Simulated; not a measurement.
# Bands of CuSe₂ along high-symmetry lines

A single layer of CuSe₂ with a hexagonal cell, 2.9 Å from its lowest to its highest nuclei, a = 3.451 Å in the plane. The plot shows bands taken from a PBE calculation by the program (a plane-wave cutoff of 420 eV and 9 × 9 × 1 k-points). Dots are the computed points. Zero is the Fermi level.

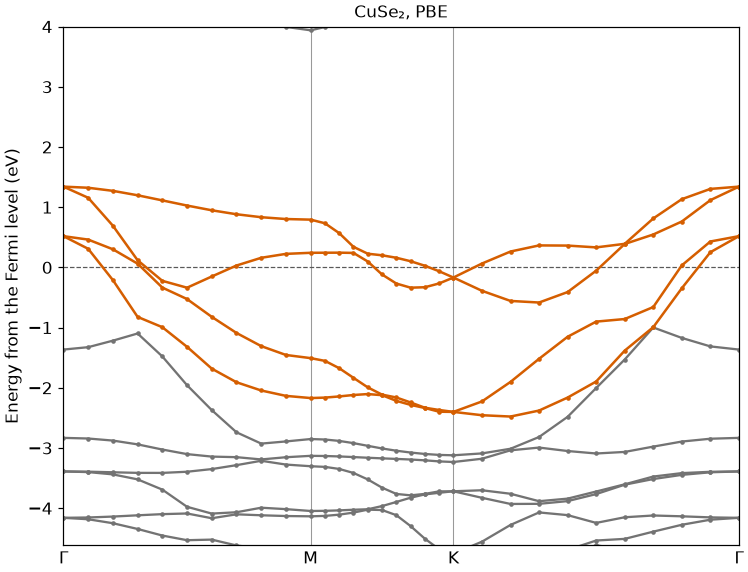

There is no gap: four bands pass through the Fermi level on the path. The lowest of them runs from −2.48 eV between K and Γ (about 20 % of the way from K) to 0.52 eV at Γ. Another, higher up, runs from −2.40 eV at K to 0.52 eV at Γ. Spin–orbit coupling isn't included.

Measured cost: 4.6 s on 8 threads of Arm Neoverse V2, shared host (SCF and bands, PBE, CuSe2, 3 atoms, k-mesh 9×9×1, cutoff 420 eV).
